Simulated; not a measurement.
# Band gap of BAs (honeycomb bilayer) from density functionals to GW, part 2 of 2

Wanted: a ladder of band gaps for BAs (honeycomb bilayer), from density functionals to G0W0.

Density functionals, hybrids and G0W0, plane waves, PAW. Known limits of the many-body steps: finite bands, screening cutoff and k mesh; no spin-orbit coupling in G0W0.

So far. Step 4 (HSE06 on the 6×6×1 mesh): Over mesh and listed points the gap is 0.635 eV, direct, at k = (0.333, 0.333, 0.000). HSE06 against PBE: 0.635 − 0.265 = +0.370 eV. The runs also differ in occupations, so how much of this comes from the functional alone is not known. Step 5 (G0W0@PBE, 6×6×1 mesh, 443 empty bands, screening to 75 …): Over 5 of 7 irreducible mesh points the G0W0 gap is 0.423 eV, direct, at k = (0.333, 0.333, 0.000). The PBE gap of this run on the mesh is 0.265 eV.

In doubt: masses and optical values from hybrid runs of this build are listed as unsure (step 6), which bears on the screening that GW takes from such a start.

## (6) G0W0@HSE06, 6×6×1 mesh, 205 empty bands, screening to 45 eV, PAW set soft_1 files

This step: G0W0 on HSE06, plane waves, PAW; PAW set soft_1.

The input, input.yaml:

```yaml
crystal:
  lattice:
    - [3.3724150749, 0.0, 0.0]
    - [-1.6862075375, 2.920597127, 0.0]
    - [0.0, 0.0, 30.5]
  atoms:
    - { symbol: B, position: [0.3333333333, 0.6666666667, 0.4401952518] }
    - { symbol: As, position: [0.6666666667, 0.3333333333, 0.4402614248] }
    - { symbol: B, position: [0.3333333333, 0.6666666667, 0.5598047482] }
    - { symbol: As, position: [0.0, 0.0, 0.5597385752] }
  periodic: [true, true, false]
kpoints:
  mp_grid: { grid: [6, 6, 1] }
hamiltonian:
  xc: hse06
  pseudopotentials: { kind: paw, paw: { folder: soft_1 } }
scf:
  occupations: { method: fixed }
gw:
  n_empty_bands: 205
  ecut_chi: 45
  qp_bands: [v2, c2]
  qp_kpoints: band_edges
  screening: { model: contour_deformation }
```

Run with:

```
dft run input.yaml --threads 4 --pin off --max-ram 17510MiB --backend cpu --events-out ev --progress --plain --runs-dir out
```

Numbers of over 12 decimals in the logs are rounded to 6 here.

The log of the run:

```text
[...]
Crystal: 4 atoms, lattice volume = 300.409 Å³
Basis set: ecut = 420 eV, 5897 PW (Γ)
Bands: 22, of which v1, the nominal top of the filled ones, is band 18 counted from 1 (17 counted from 0)
Symmetry: 12 space group operations
[...]
k-points: 7 of 36
[...]
SCF iter   8: F=-10022.629654 eV  HF=-10022.629654 eV  |F-HF|=3.23e-8  |Δ(HF+E_count)|=   6.92e-7  Δρ=9.62e-6  dr2=1.67e-7  ethr=2.76e-8  ⟨swp⟩=3.6  Hψ=430  notcnv=0
[...]
5    19     -3.1570    -7.4685    -3.3345   -10.9627  0.6486    -2.9940    -2.9974  root
     5    20     -2.4862    -7.6742    -3.6300   -11.4486  0.5953    -2.3351    -2.3418  root ?
     6    17     -5.3114   -13.6778     0.9615   -12.8855  0.6523    -5.1455    -5.1422  root
     6    18     -5.3114   -13.6778     0.9615   -12.8855  0.6523    -5.1455    -5.1422  root
     6    19     -4.6766    -7.4817    -2.8457   -10.5060  0.6562    -4.4940    -4.4981  root
     6    20     -3.4634    -7.4315    -3.3416   -11.0246  1.0498    -2.9208    -3.2119  root ?
[key lines of the parts left out:]
Free energy (F): -10025.193618 eV
Fermi energy:    -5.311407 eV
```

Run time: 3.6 min. Hardware: 4 threads of Arm Neoverse V1, shared host; peak memory 6.3 GiB.

This step gave:

- bands summed: 223
- plane waves in the screening matrix: 195
- G0W0 gap over the corrected points: 0.6441 eV
- k of the valence top: 0.3333, 0.3333, 0
- k of the conduction bottom: 0.3333, 0.3333, 0
- starting gap on the mesh: 0.6348 eV
- Z at the valence top: 0.6523
- Z at the conduction bottom: 0.6562
- least direct G0W0 gap over the corrected points: 0.6441 eV

Over 5 of 7 irreducible mesh points the G0W0 gap is 0.644 eV, direct, at k = (0.333, 0.333, 0.000). The HSE06 gap of this run on the mesh is 0.635 eV. The two states that bound the G0W0 gap lie that far apart at the start, so the correction of the gap is 0.644 − 0.635 = +0.009 eV. G0W0@HSE06 against G0W0@PBE with 461 bands: 0.644 − 0.423 = +0.221 eV. The runs also differ in empty bands (443 and 205) and screening cutoff (eV) (75.0 and 45), so how much of this comes from the start alone is not known. The program marks 3 of the 20 corrected levels as in doubt (Σc rises, Z under floor, Z outside unit interval, energies apart), neither edge state among them.

## (7) The ladder

Each gap is the least one over the points named; times are wall times on shared hosts, not benchmarks. A G0W0 time includes the run's own self-consistent start. Runs with listed points see these and the mesh alone, so an edge that moves elsewhere is missed. Rows marked * are further runs, not shown as steps, whose inputs differ from the G0W0 step on the same start in the columns given; solver thresholds can differ too.

| level | mesh | files, cutoff | bands summed, screening | points | gap (eV) | valence top | conduction bottom | least direct gap (eV) | time |
| --- | --- | --- | --- | --- | --- | --- | --- | --- | --- |
| PBE | 6×6×1 | soft_1 PAW, 420 eV | - | mesh and path | 0.265 | (0.333, 0.333, 0.000) | (0.333, 0.333, 0.000) | 0.265 | 2.9 s |
| PBE+SOC | 6×6×1 | soft_1 PAW, 420 eV | - | mesh and listed points | 0.266 | (0.333, 0.333, 0.000) | (0.333, 0.333, 0.000) | 0.266 | 12 s |
| HSE06 | 6×6×1 | soft_1 PAW, 420 eV | - | mesh and listed points | 0.635 | (0.333, 0.333, 0.000) | (0.333, 0.333, 0.000) | 0.635 | 55 s |
| G0W0@PBE* | 6×6×1 | soft_1 PAW, 420 eV | 197, 41 eV | 5 of 7 irreducible mesh points | 0.400 | (0.333, 0.333, 0.000) | (0.333, 0.333, 0.000) | 0.400 | 32 s |
| G0W0@PBE | 6×6×1 | soft_1 PAW, 420 eV | 461, 75 eV | 5 of 7 irreducible mesh points | 0.423 | (0.333, 0.333, 0.000) | (0.333, 0.333, 0.000) | 0.423 | 2.4 min |
| G0W0@HSE06 | 6×6×1 | soft_1 PAW, 420 eV | 223, 45 eV | 5 of 7 irreducible mesh points | 0.644 | (0.333, 0.333, 0.000) | (0.333, 0.333, 0.000) | 0.644 | 3.6 min |

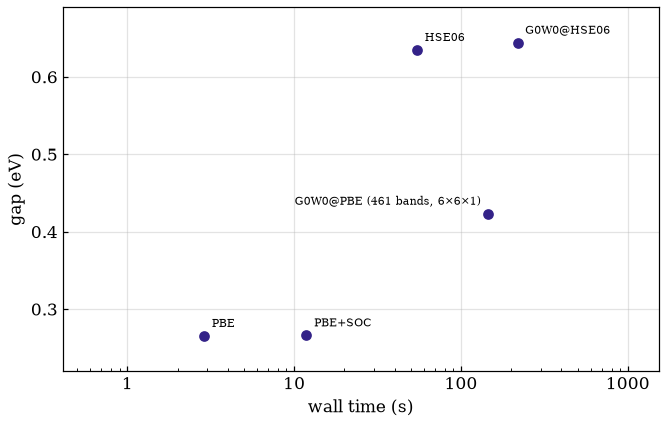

Gap against wall time for the runs shown as steps.

## (8) Outcome

| Item | Value |
| --- | --- |
| PBE, over mesh and path | 0.265 eV |
| PBE+SOC, over mesh and listed points | 0.266 eV |
| HSE06, over mesh and listed points | 0.635 eV |
| G0W0@PBE (461 bands, 6×6×1), over 5 of 7 irreducible mesh points | 0.423 eV |
| G0W0@HSE06, over 5 of 7 irreducible mesh points | 0.644 eV |
| known limits | finite bands, screening cutoff and k mesh; no spin-orbit coupling in G0W0 |

What this shows: The rows run from 0.265 eV (PBE) to 0.644 eV (G0W0@HSE06). They differ in bands and screening cutoff of G0W0 and the points over which the gap was sought as well as in level, so only pairs that share these are like for like. PBE+SOC against PBE: 0.266 − 0.265 = +0.001 eV, with the same mesh, set of files (read in its fully relativistic form for the spin-orbit run) and cutoff, and both edges at the same k points. The spin-orbit run sees mesh and listed points alone, so its gap is an upper bound: the coupling can move an edge off these points, and the change over the zone, its sign included where it is small, is not known. G0W0@PBE (461 bands, 6×6×1) moves the gap of its own start on the mesh by 0.423 − 0.265 = +0.158 eV, between the same two levels. Both edges that PBE shows over mesh and path lie at k points where levels were corrected. Levels at other points were not corrected, so a lower G0W0 gap elsewhere in the zone is not ruled out. G0W0@HSE06 moves the gap of its own start on the mesh by 0.644 − 0.635 = +0.009 eV, between the same two levels. Both edges that HSE06 shows over mesh and listed points lie at k points where levels were corrected. Levels at other points were not corrected, so a lower G0W0 gap elsewhere in the zone is not ruled out. What spin-orbit coupling does to the G0W0 levels was not computed, so no sum with the G0W0 gap is formed. For G0W0@PBE: from 197 bands and 41 eV to 461 bands and 75 eV the gap moves by 0.423 − 0.400 = +0.023 eV; bands and screening cutoff rise together, so their parts are not told apart. Two runs can't test a law of convergence, so the limit is not known. The other G0W0 rows are shown at one basis each (223 bands), so their distance from the limit is not known here. For G0W0@PBE (461 bands, 6×6×1): the program marks 5 of the 20 corrected levels as in doubt (Z under floor), neither edge state among them. For G0W0@HSE06: the program marks 3 of the 20 corrected levels as in doubt (Σc rises, Z under floor, Z outside unit interval, energies apart), neither edge state among them. The G0W0 runs are scalar-relativistic. No pair of G0W0 runs that differ in the mesh alone is shown (6×6×1 is a supercell whose nearest images lie 20 Å apart), so the error from the mesh is not known here. G0W0 is shown with one set of atomic data (soft_1 PAW), so the error from the files is not known here.

[Paths, hosts, dates, memory and timing lines, banners, echoed tables and standing remarks are left out of the program output.]

[Logs are printed without paths, hosts, clocks, repeated set-up lines and the standing remarks that a program may print on its own settings, such as how far it seeks lower states.]

[Runs of the session that timed out or met a known fault of the program may be left out.]

[Cells called generated may have been cut or substituted from an entry of the Crystallography Open Database or the Materials Project.]

[Hosts, paths, dates, database ids (printed as entryN), source tags and the programs' standing remarks are cut or masked in the printed files.]
